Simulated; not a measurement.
# What TiSeS monolayer, Janus distorts into, part 2 of 3

Which phase does TiSeS monolayer, Janus fall into along its unstable mode, and how much energy does it gain?

DFT PBEsol, scalar-relativistic, plane waves, PAW.

So far, highest frequency on the path or at a solved wavevector (cm⁻¹): step 2 (phonons on a q mesh) 371. Also lowest frequency on the path (cm⁻¹): step 2 -82.6.

## 6. Relaxing from the distorted cell

Starting from the lowest point found, all atoms and the cell are let go, so that strain and other modes of the same symmetry can join in.

input.yaml

```yaml
crystal:
  lattice:
    - [3.4100483429, 0.0, 0.0]
    - [0.0, 5.9063769861, 0.0]
    - [0.0, 0.0, 30.0]
  atoms:
    - { symbol: Ti, position: [0.011730039, 0.0, 0.3353172443] }
    - { symbol: Ti, position: [0.488269961, 0.5, 0.3353172443] }
    - { symbol: S, position: [0.0025663404, 0.3333333333, 0.3801414236] }
    - { symbol: S, position: [0.4974336596, 0.8333333333, 0.3801414236] }
    - { symbol: Se, position: [0.4940224845, 0.1666666667, 0.2812079988] }
    - { symbol: Se, position: [0.0059775155, 0.6666666667, 0.2812079988] }
  periodic: [true, true, false]
kpoints:
  mp_grid: { grid: [10, 6, 1] }
hamiltonian:
  xc: pbesol
scf:
  occupations: { method: methfessel_paxton, width: 0.15 }
output:
  forces: true
  stress: true
  eigenvalues: true
  write_density: true
  write_potential: true
  elf: true
  volumetric_format: npy
relax:
  adjacent_minimum: "off"
  f_tol: 0.002
  max_steps: 120
  cell: { stress_2d_tol: 0.005 }
```

Launch:

```console
dft run input.yaml --threads 8 --pin off --max-ram 14336MiB --backend cpu --events-out ev --progress --plain --runs-dir out
```

Numbers of over 12 decimals in the logs are rounded to 6 here.

Log:

```text
[...]
Crystal: 6 atoms, lattice volume = 604.231 Å³
Basis set: ecut = 420 eV, 11829 PW (Γ), exchange–correlation on 48×80×432 points (8 copies of the dense FFT grid, shifted against one another)
Bands: 41, of which v1, the nominal top of the filled ones, is band 34 counted from 1 (33 counted from 0)
Symmetry: 2 space group operations
[...]
k-points: 24 of 60 (time reversal used)
[...]
SCF iter   1: F=—  HF=-17573.431694 eV  |F-HF|=—  |Δ(HF+E_count)|=         —  Δρ=3.09e-3  dr2=4.49e-1  ethr=1.77e-3  ⟨swp⟩=9.8  Hψ=5163  notcnv=0
[...]
SCF iter  10: F=-17573.388500 eV  HF=-17573.388500 eV  |F-HF|=1.21e-8  |Δ(HF+E_count)|=   3.59e-8  S|Δr|=    0.00e0  Δρ=2.54e-7  dr2=6.57e-10  ethr=6.24e-12  ⟨swp⟩=8.5  Hψ=6847  notcnv=0
SCF 1 converged in 10 iterations: F = -17573.388500 eV  dr2 = 6.57e-10
[...]
relax step   1: F+E_penalty+E_count = -17573.38849964 eV  Δ(F+E_penalty+E_count) = +0.000e0 eV  max|allowed force component| = 3.452e-2 eV/Å  Δτ_max = 0.0000 Å  P = +0.099 N/m  Ω = 604.231 Å³  fix = [c, alpha, beta]  reactions: c +0.000 N/m; alpha +0.000 N/m/rad  (10 SCF iters, dr2 threshold 1.00e-7 eV, accepted)
Crystal: 6 atoms, lattice volume = 605.238 Å³
Basis set: ecut = 420 eV, 11841 PW (Γ), exchange–correlation on 48×80×432 points (8 copies of the dense FFT grid, shifted against one another)
[...]
iter 1 solved again at ethr=3.32e-7 eV; its pass at ethr=3.10e-3 eV (dr2=2.26e-4 eV) is discarded
[...]
SCF iter   6: F=-17573.389034 eV  HF=-17573.389034 eV  |F-HF|=6.74e-8  |Δ(HF+E_count)|=   5.73e-8  S|Δr|=    0.00e0  Δρ=1.75e-6  dr2=8.85e-9  ethr=1.10e-10  ⟨swp⟩=16.9  Hψ=9841  notcnv=0
SCF 2 converged in 6 iterations: F = -17573.389034 eV  dr2 = 8.85e-9
relax step   2: F+E_penalty+E_count = -17573.38903445 eV  Δ(F+E_penalty+E_count) = -5.348e-4 eV  max|allowed force component| = 2.317e-2 eV/Å  Δτ_max = 0.0055 Å  P = +0.017 N/m  Ω = 605.238 Å³  energy of the carried Pulay correction = -1.634e-5 eV  fix = [c, alpha, beta]  reactions: c +0.000 N/m; alpha +0.000 N/m/rad  (6 SCF iters, dr2 threshold 7.45e-8 eV, accepted)
Crystal: 6 atoms, lattice volume = 605.277 Å³
[...]
SCF iter   6: F=-17573.389131 eV  HF=-17573.389131 eV  |F-HF|=1.47e-8  |Δ(HF+E_count)|=   8.26e-8  S|Δr|=    0.00e0  Δρ=1.57e-6  dr2=2.61e-8  ethr=4.93e-11  ⟨swp⟩=17.9  Hψ=9974  notcnv=0
SCF 3 converged in 6 iterations: F = -17573.389131 eV  dr2 = 2.61e-8
relax step   3: F+E_penalty+E_count = -17573.38913085 eV  Δ(F+E_penalty+E_count) = -9.640e-5 eV  max|allowed force component| = 1.232e-2 eV/Å  Δτ_max = 0.0025 Å  P = -0.014 N/m  Ω = 605.277 Å³  energy of the carried Pulay correction = -1.697e-5 eV  fix = [c, alpha, beta]  reactions: c +0.000 N/m; alpha +0.000 N/m/rad  (6 SCF iters, dr2 threshold 3.36e-8 eV, accepted)
[...]
relax step   4: F+E_penalty+E_count = -17573.38831216 eV  Δ(F+E_penalty+E_count) = +8.187e-4 eV  max|allowed force component| = 2.908e-2 eV/Å  Δτ_max = 0.0334 Å  P = +0.221 N/m  Ω = 603.411 Å³  energy of the carried Pulay correction = +1.333e-5 eV  fix = [c, alpha, beta]  (8 SCF iters, dr2 threshold 9.49e-9 eV, rejected (line search))
[...]
relax step   5: F+E_penalty+E_count = -17573.38908136 eV  Δ(F+E_penalty+E_count) = +4.950e-5 eV  max|allowed force component| = 2.255e-2 eV/Å  Δτ_max = 0.0167 Å  P = +0.004 N/m  Ω = 605.052 Å³  energy of the carried Pulay correction = -1.332e-5 eV  fix = [c, alpha, beta]  (11 SCF iters, rejected (line search))
[...]
relax step   6: F+E_penalty+E_count = -17573.38926309 eV  Δ(F+E_penalty+E_count) = -1.322e-4 eV  max|allowed force component| = 1.352e-2 eV/Å  Δτ_max = 0.0081 Å  P = +0.023 N/m  Ω = 605.186 Å³  energy of the carried Pulay correction = -1.550e-5 eV  fix = [c, alpha, beta]  reactions: c +0.000 N/m; alpha -0.000 N/m/rad  (11 SCF iters, accepted)
[...]
relax step   7: F+E_penalty+E_count = -17573.38929398 eV  Δ(F+E_penalty+E_count) = -3.089e-5 eV  max|allowed force component| = 1.017e-3 eV/Å  Δτ_max = 0.0011 Å  P = +0.003 N/m  Ω = 605.303 Å³  energy of the carried Pulay correction = -1.740e-5 eV  fix = [c, alpha, beta]  reactions: c +0.000 N/m; alpha +0.000 N/m/rad  (6 SCF iters, dr2 threshold 1.14e-8 eV, accepted)
[...]
relax step   8: F+E_penalty+E_count = -17573.38929421 eV  Δ(F+E_penalty+E_count) = -2.273e-7 eV  max|allowed force component| = 1.463e-3 eV/Å  Δτ_max = 0.0006 Å  P = +0.000 N/m  Ω = 605.343 Å³  energy of the carried Pulay correction = -1.805e-5 eV  fix = [c, alpha, beta]  reactions: c +0.000 N/m; alpha +0.000 N/m/rad  (10 SCF iters, accepted)
[...]
SCF iter   1: F=—  HF=-17573.386774 eV  |F-HF|=—  |Δ(HF+E_count)|=         —  Δρ=5.06e-5  dr2=3.33e-7  ethr=5.07e-7  ⟨swp⟩=5.0  Hψ=8701  notcnv=0
eigensolver tolerance schedule: the retry pair's looser diagonalisation over-reported the residual by 1035.22 of it (diagonalisation noise at 0.20 of the residual, at the tolerance the schedule requests for it); recorded, not acted on — ethr = c·dr2/N_el stays at c = 1.0e-1
[...]
SCF iter   2: F=—  HF=-17573.389310 eV  |F-HF|=—  |Δ(HF+E_count)|=   2.54e-3  S|Δr|=    0.00e0  Δρ=2.08e-6  dr2=1.01e-7  ethr=4.89e-10  ⟨swp⟩=4.9  Hψ=3012  notcnv=0
[...]
SCF iter   8: F=-17573.389310 eV  HF=-17573.389310 eV  |F-HF|=8.73e-11  |Δ(HF+E_count)|=  4.37e-10  S|Δr|=    0.00e0  Δρ=4.48e-9  dr2=7.72e-14  ethr=1.00e-12  ⟨swp⟩=7.9  Hψ=5626  notcnv=0
SCF 9 converged in 8 iterations: F = -17573.389310 eV  dr2 = 7.72e-14
relax step   9: F+E_penalty+E_count = -17573.38931041 eV  Δ(F+E_penalty+E_count) = -1.621e-5 eV  max|allowed force component| = 1.463e-3 eV/Å  Δτ_max = 0.0000 Å  P = +0.000 N/m  Ω = 605.343 Å³  fix = [c, alpha, beta]  reactions: c +0.000 N/m; alpha +0.000 N/m/rad  stress off target by 1.99e-3 N/m on what of the cell is left free  SCF on the basis re-selected at this cell (its energy is not comparable with the rows above)  (8 SCF iters)
basis re-selected at this cell: Δ(F+E_penalty+E_count) = -1.621e-5 eV, ΔP = +0.000 N/m vs the last step (what re-selecting the basis moved, of the pressure what is left beyond the Pulay correction that the steps carried, after the strain that the cell walked since its last selection, with what the two solves' SCF thresholds leave and, on support functions, any second-order correction that the steps lacked; it is no m [...]
SCF converged after 8 iterations
[...]
Free energy (F): -17573.389310 eV
[...]
Internal energy: -17573.392079 eV  (E = F + TS)
E sigma→0 (E₀):  -17573.390003 eV
Entropy (-TS):   0.002769 eV (0.461 meV/atom)
Fermi energy:    -5.453428 eV
[...]
--- Forces (eV/Å), atoms counted from 1 ---
  atom   1  Ti     0.00014982     0.00082684     0.00011173
  atom   2  Ti    -0.00014982     0.00082684     0.00011173
  atom   3  S     -0.00051714    -0.00146257    -0.00007897
  atom   4  S      0.00051714    -0.00146257    -0.00007897
  atom   5  Se     0.00048068     0.00063639    -0.00003258
  atom   6  Se    -0.00048068     0.00063639    -0.00003258
  max |Σ_I F_I| component: 1.33e-6 eV/Å
--- 2D stress c σ (N/m, compression-positive) ---
        0.001993       0.000000       0.000000
        0.000000      -0.001605      -0.000000
        0.000000      -0.000000      -0.000000
  P = ½ c Tr σ = 0.0002 N/m
--- Band table (eV; the first three rows and the last of 24) ---
  k-point 0: bands = [... 30 lower, -7.0999, -6.5159, -5.5160, -4.9849, -4.9821, -4.9619, -4.8974, -4.4468, ... 3 higher]
  k-point 1: bands = [... 30 lower, -6.8771, -6.5122, -5.8528, -5.5920, -5.3665, -4.7862, -4.4250, -4.1952, ... 3 higher]
  k-point 2: bands = [... 30 lower, -7.0373, -6.5722, -6.4647, -6.0090, -5.3084, -4.9020, -4.0511, -3.9737, ... 3 higher]
  k-point 23: bands = [... 30 lower, -7.4752, -7.4752, -6.5343, -6.5343, -5.4731, -5.4731, -3.9124, -3.9124, ... 3 higher]
--- Relaxed structure (8 steps of the walk, 6 accepted, 1 SCFs on fresh bases) ---
  F+E_penalty+E_count = -17573.38931041 eV   max|allowed force component| = 1.463e-3 eV/Å   (the final SCF, on the basis selected at the relaxed cell)
  cell:  # Å, volume = 605.3429 Å³
    - [3.409247, 0.0, 0.0]
    - [0.0, 5.918637, 0]
    - [0.0, 0, 30.0]
  atoms:
    - { symbol: Ti, position: [0.00886032, 0.000310195, 0.335306] }
    - { symbol: Ti, position: [0.491140, 0.500310, 0.335306] }
    - { symbol: S, position: [0.00124608, 0.332726, 0.380094] }
    - { symbol: S, position: [0.498754, 0.832726, 0.380094] }
    - { symbol: Se, position: [0.495251, 0.166964, 0.281267] }
    - { symbol: Se, position: [0.00474892, 0.666964, 0.281267] }
```

The job ended after 93 s (8 threads of Arm Neoverse V1, shared host; peak memory 1.7 GiB).

Relaxation path:

```csv
step,energy less that of the first step (eV),largest force component (eV/Å),volume (Å³)
1,0.0000,0.0345,604.23
2,-0.0005,0.0232,605.24
3,-0.0006,0.0123,605.28
4,0.0002,0.0291,603.41
5,-0.0006,0.0226,605.05
6,-0.0008,0.0135,605.19
7,-0.0008,0.0010,605.30
8,-0.0008,0.0015,605.34
9*,-0.0008,0.0015,605.34
```

Relaxation steps marked * repeat the geometry before them on a plane-wave basis chosen anew for their cell, so energy and pressure can jump there. Relaxation steps 4, 5 were tried and not accepted.

Forces are held to the 2 operations that the run works with; a distortion that breaks them can't arise in this run.

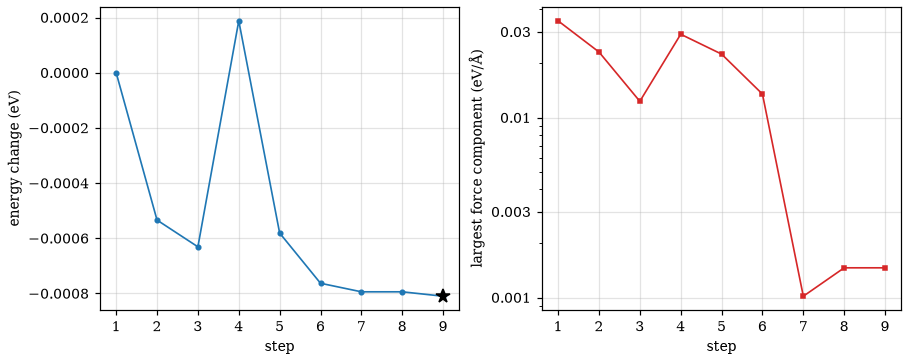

Energy and largest force along the relaxation. Stars mark steps on a basis chosen anew.

```csv
cell as run,before,after,change
a (Å),3.410,3.409,-0.0 %
b (Å),5.906,5.919,+0.2 %
```

Numbers from this step:

```yaml
area_per_atom: 3.363 Å²
```

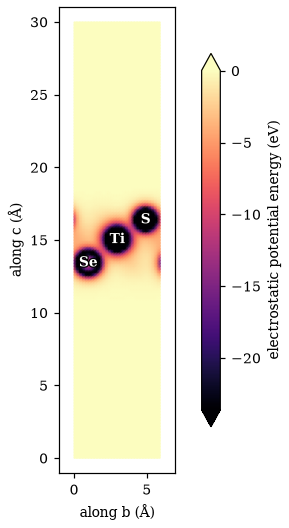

Electrostatic potential energy in the bc plane at fractional x = 0.001, with atoms of Ti and S and Se within 0.2 Å of it. With pseudopotentials it is smooth inside the atoms' cores, unlike the true potential. The map starts off the cell's origin, so that atoms lie inside it.

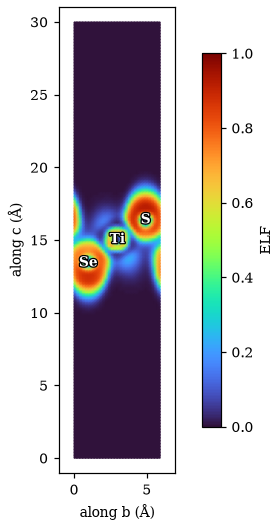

ELF in the bc plane at fractional x = 0.001, with atoms of Ti and S and Se within 0.2 Å of it. It is the smooth field of the valence electrons, not physical close to the nuclei. The map starts off the cell's origin, so that atoms lie inside it.

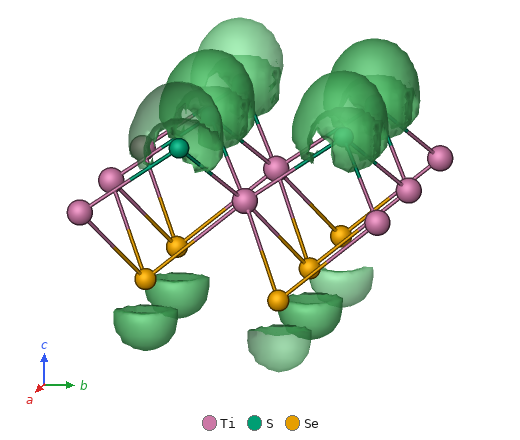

Surface of ELF = 0.84. 2×1×1 cells are drawn.

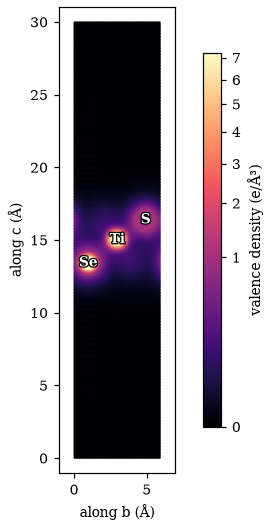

Valence density in the bc plane at fractional x = 0.001, with atoms of Ti and S and Se within 0.2 Å of it. It is the smooth field of the valence electrons, not physical close to the nuclei. The map starts off the cell's origin, so that atoms lie inside it. The colour scale is stretched toward low values.

The distorted start has space group Pc; the relaxation ends in Pc.

## 7. The new phase in its own primitive cell

The relaxed structure is symmetrised, reduced to its primitive cell and relaxed tightly, as its phonons need.

input.yaml

```yaml
crystal:
  lattice:
    - [3.4092469855, 0.0, 0.0]
    - [0.0, 5.9186371356, 0.0]
    - [0.0, 0.0, 30.0]
  atoms:
    - { symbol: Ti, position: [0.0088603204, 0.0003101947, 0.3353055625] }
    - { symbol: Ti, position: [0.4911396796, 0.5003101947, 0.3353055625] }
    - { symbol: S, position: [0.0012460809, 0.3327262464, 0.3800936697] }
    - { symbol: S, position: [0.4987539191, 0.8327262464, 0.3800936697] }
    - { symbol: Se, position: [0.4952510805, 0.1669635588, 0.2812674345] }
    - { symbol: Se, position: [0.0047489195, 0.6669635588, 0.2812674345] }
  periodic: [true, true, false]
kpoints:
  mp_grid: { grid: [10, 6, 1] }
hamiltonian:
  xc: pbesol
scf:
  occupations: { method: methfessel_paxton, width: 0.15 }
output:
  forces: true
  stress: true
  eigenvalues: true
relax:
  adjacent_minimum: "off"
  f_tol: 0.001
  max_steps: 60
  cell: { stress_2d_tol: 0.002 }
```

Log:

```text
[...]
Crystal: 6 atoms, lattice volume = 605.343 Å³
Basis set: ecut = 420 eV, 11845 PW (Γ), exchange–correlation on 48×80×432 points (8 copies of the dense FFT grid, shifted against one another)
Bands: 41, of which v1, the nominal top of the filled ones, is band 34 counted from 1 (33 counted from 0)
Symmetry: 2 space group operations
[...]
k-points: 24 of 60 (time reversal used)
[...]
cell:  # Å, volume = 605.3460 Å³
    - [3.409227, 0.0, 0.0]
    - [0.0, 5.918702, 0.0]
    - [0.0, 0.0, 30.0]
  atoms:
    - { symbol: Ti, position: [0.00891696, 0.000310504, 0.335306] }
    - { symbol: Ti, position: [0.491083, 0.500311, 0.335306] }
    - { symbol: S, position: [0.00118701, 0.332703, 0.380093] }
    - { symbol: S, position: [0.498813, 0.832703, 0.380093] }
    - { symbol: Se, position: [0.495322, 0.166986, 0.281268] }
    - { symbol: Se, position: [0.0046782, 0.666986, 0.281268] }
[key lines of the parts left out:]
SCF converged after 11 iterations
Free energy (F): -17573.389311 eV
Fermi energy:    -5.453400 eV
P = ½ c Tr σ = 0.0001 N/m
```

The job ended after 31 s (8 threads; peak memory 1.7 GiB; 3.9 min of CPU time).

Little changed from the start: no atom moved by 0.005 Å and no cell edge by 0.1 %.

The largest force component left is 0.57 meV/Å, within the tolerances set.

(Part 2 of 3 ends here.)

[Logs are printed without paths, hosts, clocks, repeated set-up lines and the standing remarks that a program may print on its own settings, such as how far it seeks lower states.]

[Hosts, paths, dates, database ids (printed as entryN), source tags and the programs' standing remarks are cut or masked in the printed files.]
